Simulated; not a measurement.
## C2H5ClSi: frequency calculation

- system: C2H5ClSi, SMILES ClC1C[SiH2]1
- method: PBE/def2-SVP, RKS

The geometry was optimised with PBE/def2-SVP. Figures and captions count atoms from 1; the log counts them from 0 in places.

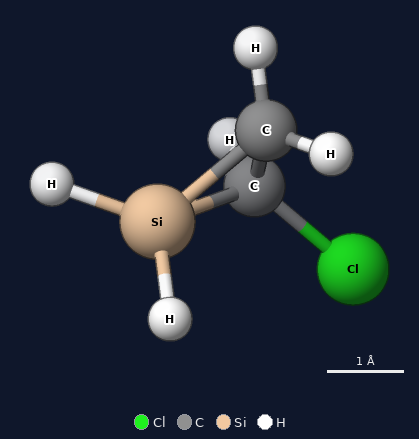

*The structure (ball-and-stick view, seen at a tilt).*

Bond lengths as drawn: C–C 1.53 Å, C–Cl 1.79 Å, C–H 1.10 Å, C–Si 1.88 to 1.89 Å and H–Si 1.49 to 1.50 Å.

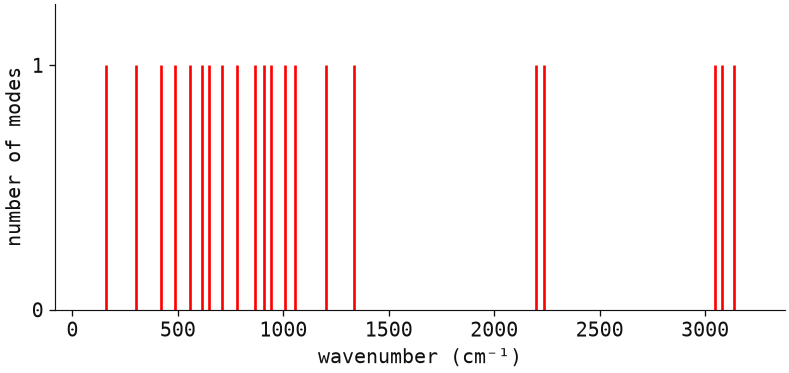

*Harmonic vibrational wavenumbers from the force constants; neighbouring modes closer than 14 cm⁻¹ are counted in one stick.*

21 modes from 157 to 3139 cm⁻¹, none imaginary.

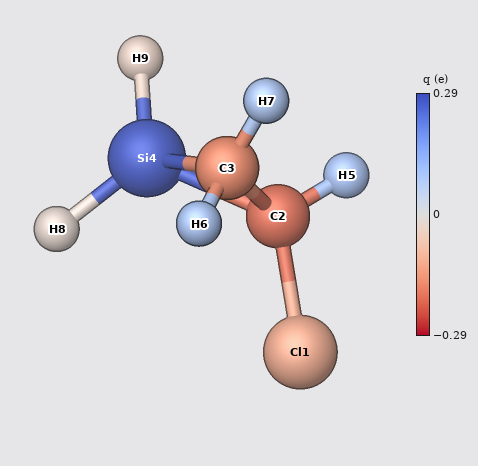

*Mulliken charges, as the colour of each atom (ball-and-stick view, seen at a tilt; atoms are numbered from 1 in the order of the input; Mulliken charges depend strongly on the basis).*

By element: Cl −0.11, C −0.20 to −0.15, Si +0.27 and H −0.04 to +0.10 e.

The input that produced these results follows, with the program's output.

## The input
```yaml
crystal:
  periodic: [false, false, false]
  atoms:
    - {symbol: Cl, position_ang: [-0.622125, -0.411156, -2.294054]}
    - {symbol: C, position_ang: [-0.437023, 0.378876, -0.704141]}
    - {symbol: C, position_ang: [0.935344, 0.312209, -0.021290]}
    - {symbol: Si, position_ang: [-0.429443, -0.584971, 0.918824]}
    - {symbol: H, position_ang: [-0.918295, 1.372407, -0.714195]}
    - {symbol: H, position_ang: [1.675791, -0.340357, -0.516142]}
    - {symbol: H, position_ang: [1.370533, 1.265593, 0.325645]}
    - {symbol: H, position_ang: [-0.440965, -2.075475, 0.856783]}
    - {symbol: H, position_ang: [-1.045017, 0.036675, 2.131371]}
basis:
  gaussian: {orbitals: def2-SVP}
hamiltonian: {xc: pbe}
phonons: {temperatures: {t_min: 298.15, t_max: 298.15, t_step: 1}}
```

Launch command:
```bash
dft run in.yaml --threads 1 --pin off --max-ram 3480MiB --events-out events.jsonl --progress --plain --runs-dir runs
```

## Output
```
Functional definition: PBE
  name "PBE"
  parameter kappa = 0.804
  parameter beta = 0.06672455060314922
  exchange = pbe_x(kappa = kappa, mu = beta*pi^2/3)
  correlation = pbe_c(beta = beta)
997 factors; their error is unknown
mean field evaluation 1: about -22524.8319 eV, gradient 6.0e1 eV
mean field evaluation 2: about -22492.2899 eV, gradient 1.1e2 eV
mean field evaluation 4: about -22534.1204 eV, gradient 8.9e0 eV
mean field evaluation 8: about -22534.3253 eV, gradient 1.2e-1 eV
mean field evaluation 16: about -22534.2559 eV, gradient 4.2e-4 eV
mean field -22534.25592551 eV, -828.1186309952 hartree, gradient 2.3e-5 eV, S^2 0.000000; 0 other end points of the search recorded, 0 dependent functions left out
the calculation of the forces begins
reference -22534.25595814 eV, -828.1186321945 hartree; 24, 24 occupied and 65, 65 virtual orbitals, 997 factors
these checks for a lower state are left out or cut short: stability, starts, cluster_reference, orbital_swaps, neighbouring_geometries, increment
997 factors; their error is unknown
mean field -22534.25591836 eV, -828.1186307324 hartree, gradient 1.5e-6 eV, S^2 0.000000; 0 other end points of the search recorded, 0 dependent functions left out
[... from here on the field's lines of each further geometry are left out, up to the last ...]
the calculation of the forces begins
reference -22534.25592194 eV, -828.1186308641 hartree; 24, 24 occupied and 65, 65 virtual orbitals, 997 factors
these checks for a lower state are left out or cut short: stability, starts, cluster_reference, orbital_swaps, neighbouring_geometries, increment
997 factors; their error is unknown
mean field -22534.25588764 eV, -828.1186296037 hartree, gradient 7.9e-7 eV, S^2 0.000000; 0 other end points of the search recorded, 0 dependent functions left out
the calculation of the forces begins
reference -22534.25592027 eV, -828.1186308028 hartree; 24, 24 occupied and 65, 65 virtual orbitals, 997 factors
Total energy: -22534.25595814 eV, -828.1186321945 hartree
Atom 0 at    -0.622125    -0.411156    -2.294054 Å, force     0.000028     0.000003    -0.000353 eV/Å
Atom 1 at    -0.437023     0.378876    -0.704141 Å, force    -0.000288     0.000162     0.000038 eV/Å
Atom 2 at     0.935344     0.312209    -0.021290 Å, force     0.000057     0.000768     0.000390 eV/Å
Atom 3 at    -0.429443    -0.584971     0.918824 Å, force     0.000048     0.000536    -0.000220 eV/Å
Atom 4 at    -0.918295     1.372407    -0.714195 Å, force    -0.000172    -0.000361    -0.000105 eV/Å
Atom 5 at     1.675791    -0.340357    -0.516142 Å, force     0.000303    -0.000588    -0.000069 eV/Å
Atom 6 at     1.370533     1.265593     0.325645 Å, force    -0.000077    -0.000299     0.000046 eV/Å
Atom 7 at    -0.440965    -2.075475     0.856783 Å, force    -0.000057    -0.000045    -0.000022 eV/Å
Atom 8 at    -1.045017     0.036675     2.131371 Å, force     0.000157    -0.000176     0.000295 eV/Å
Dipole moment:     0.074296     0.116191     0.326231 e Å
Vibrations: 157.48 303.47 421.56 484.97 557.80 615.32 648.76 709.65 778.78 864.28 907.33 941.34 1010.20 1056.66 1200.26 1334.49 2199.60 2236.71 3047.92 3082.18 3138.61 cm⁻¹, zero-point energy 1.593035 eV
```

## Results in brief

- outcome: converged
- total energy: −828.118632 hartree
- basis functions: 89
- largest force: 0.001 eV/Å
- zero-point energy: 0.058543 hartree
- dipole moment: 1.70 D
- wavenumbers, lowest and highest: 157 and 3139 cm⁻¹
- hardware: 1 thread of AMD EPYC (Zen 5), 16 GiB of memory available, shared host
- wall time: 30 s
- peak memory: 0.13 GiB
